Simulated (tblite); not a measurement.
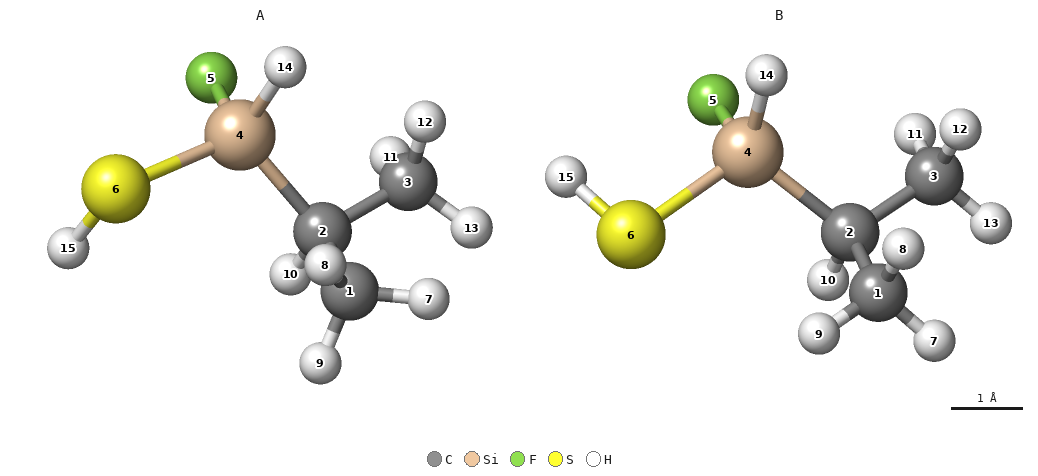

Two geometries of C₃H₉FSSi, drawn at one scale. One is the start of a relaxation, the other its converged end. Style: ball-and-stick. Shown at a tilt.

All numbers below come from tblite 0.8.0, GFN2-xTB geometry optimisation, gas phase. 

> Which one is relaxed?

Structure B is the relaxed one. H15 moves most after the best rigid fit: 1.07 Å. Largest moves by element: H 1.07 Å, S 0.73 Å, F 0.40 Å, Si 0.30 Å, C 0.14 Å. Near-neighbour distances that change, for instance: S6–H15 1.405 → 1.323 Å, Si4–F5 1.697 → 1.617 Å, C1–H7 1.126 → 1.089 Å, C1–C2 1.495 → 1.529 Å. Bond angles that change, for instance: Si4–S6–H15 109.9° → 95.3°, C3–C2–Si4 105.0° → 111.1°, C2–Si4–H14 111.6° → 116.8°. Among other motions, groups turn about Si4–S6 by about 90°, C1–C2 by about 50°, C2–C3 by about 20°. The energy falls by 0.644 eV in 190 geometry steps.

Run time: the GFN2-xTB geometry optimisation behind this (15 atoms in its input) took 2 s on one thread of Arm Neoverse N1, with a peak memory of 0.18 GiB. The host was shared with other jobs.
